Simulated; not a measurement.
# GaH5O3: what the fields show

```xyz
9

Ga   -0.4296   -0.1084    0.5123
O     0.3727    1.1492   -1.0160
O     1.3552   -0.4684    0.6648
O    -1.2330   -1.4671   -0.3304
H     0.4395    2.0808   -0.7732
H    -1.1199    0.9054    1.4647
H     1.2304    0.7368   -0.7539
H     1.5776   -1.4006    0.5765
H    -2.1930   -1.4277   -0.3448
```

These are results of an electronic-structure code, RKS r2SCANh-D4/def2-SVP, not measurements.

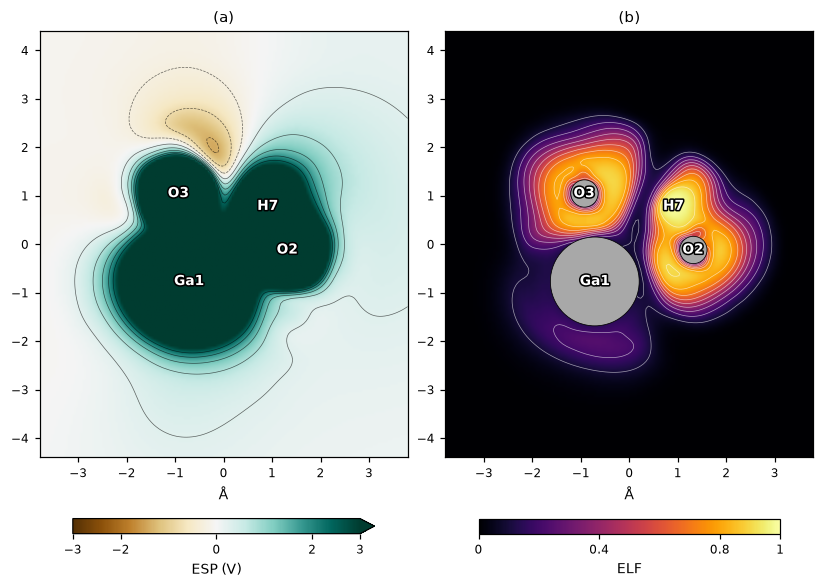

Figure 1. (a) electrostatic potential; (b) ELF on the plane of atoms O2, Ga1 and O3. Grey discs cover the atomic cores in the ELF map.

Interpret the plot.

Answer.
- The section cuts through Ga, O and H sites.
- O–H (0.99 Å): the ELF climbs to about 1 towards the hydrogen, as it does in any bond to H: an ordinary covalent bond to hydrogen.
- The ELF also peaks beside O3, away from the bonds: lone-pair regions.
- In this plane, outside the dense part of the molecule, the potential is most negative (−1.4 V) near O3.

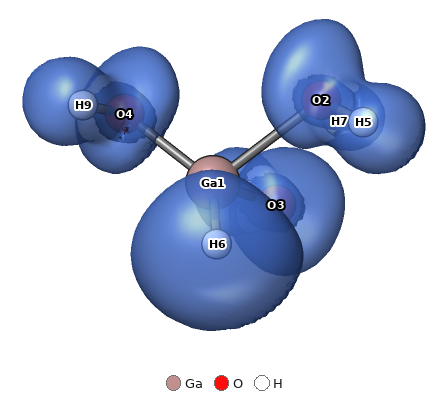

Figure 2. Isosurface of the ELF at 0.75 (blue), seen from one side. Core shells and regions of very low density are left out.

Identify the bonds, lone pairs and shells in this picture.

Answer. At this value the surface marks out one region around a hydrogen nucleus and three joined regions spread over several atoms (H, O), in which their bonds and any lone pairs are merged.


Ga–O (1.79 Å): the ELF peaks at about 0.85 in the valence shell of O, 0.6 Å from its nucleus, and is about 0.25 at the midpoint. O–H (0.96 Å): the ELF climbs to about 1 towards the hydrogen (an ordinary covalent bond to hydrogen).

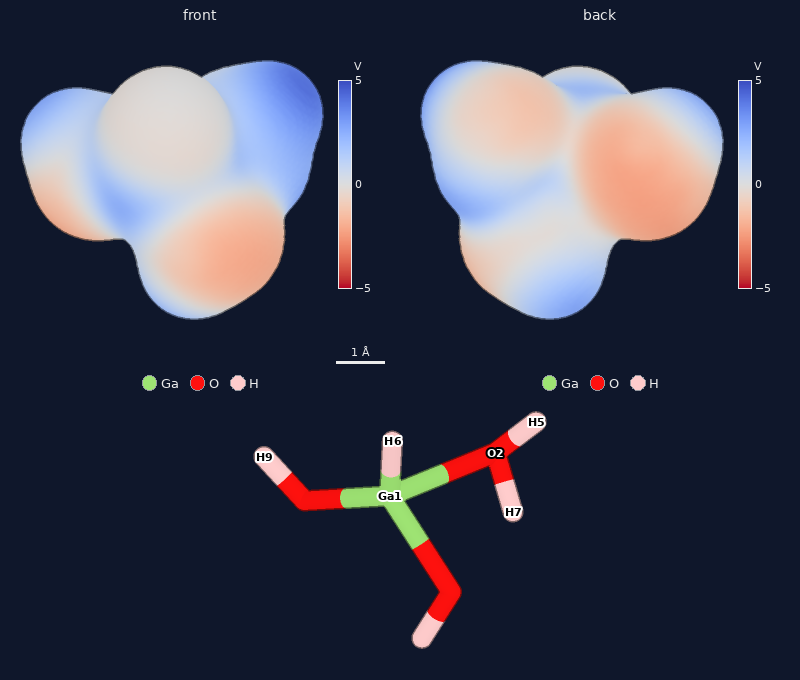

Figure 3. The electrostatic potential painted on the density surface at 0.004 e/bohr³, seen from the front and from behind; red is negative and blue positive. The bare structure is drawn below in the same view.

Which sites attract a positive test charge, and which a negative one?

Answer. A positive charge is drawn to the negative regions and a negative charge to the positive ones. The most negative region (about −2.3 V) lies over O4, the most positive (about +4.0 V) over H5. O4 is a likely acceptor of a hydrogen bond.

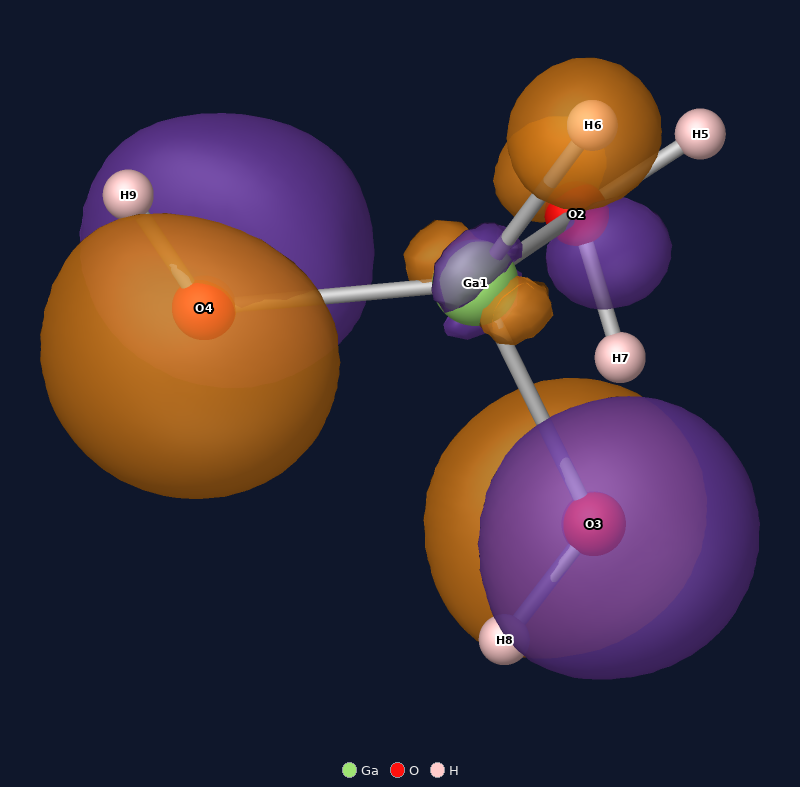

Figure 4. The HOMO at ±0.1 Å⁻³ᐟ² (orange and purple are the two phases), seen at an oblique angle.

Describe this orbital and give its energy.

Answer. Its weight (Hirshfeld) is mainly on O4 (about 45 %), O3 (about 35 %) and Ga1 (about 10 %); largely a combination of lone pairs on O4 and O3. Its energy is −7.27 eV.

Cost: the r2SCANh-D4/def2-SVP relaxation behind this (9 atoms in its input) took 59 s on 2 threads of Intel Xeon Platinum 8488C (Sapphire Rapids), with a peak memory of 0.26 GiB. Launch command: `dft run input.yaml --threads 2 --pin off --max-ram 3072MiB --backend cpu --events-out ev --progress --plain --runs-dir out`. The host was shared, so the time is rough. The program was a development build.
